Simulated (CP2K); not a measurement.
# Propanoic acid: bond lengths and angles

Propanoic acid (C₃H₆O₂), its geometry optimised with PBE in CP2K. Hydrogen atoms carry no label.

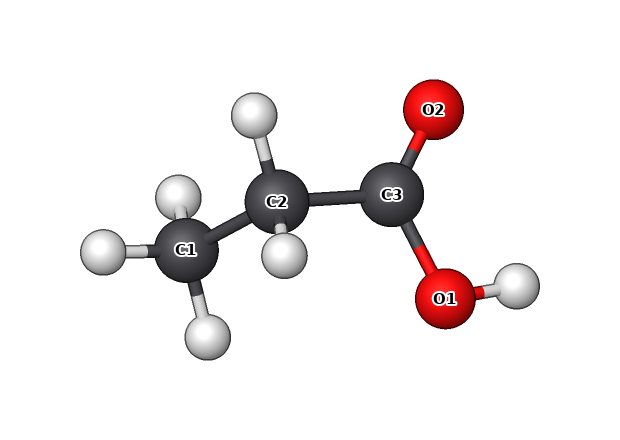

The atoms other than hydrogen don't lie in one plane. Among the bonds without hydrogen the shortest is a C–O bond with 1.221 Å, the longest a C–C bond with 1.539 Å.

```
 bond  length (Å)
C1–C2       1.539
C2–C3       1.509
C3–O1       1.379
C3–O2       1.221
```

| angle | degrees |
| --- | --- |
| C1–C2–C3 | 111.4 |
| C2–C3–O1 | 111.6 |
| C2–C3–O2 | 126.1 |
| O1–C3–O2 | 122.4 |

Cost of the run (CP2K, relaxation, PBE, C3H6O2, 11 atoms, basis TZV2P-MOLOPT): 4.3 min of wall time on 2 threads of Arm Neoverse V2, shared host.
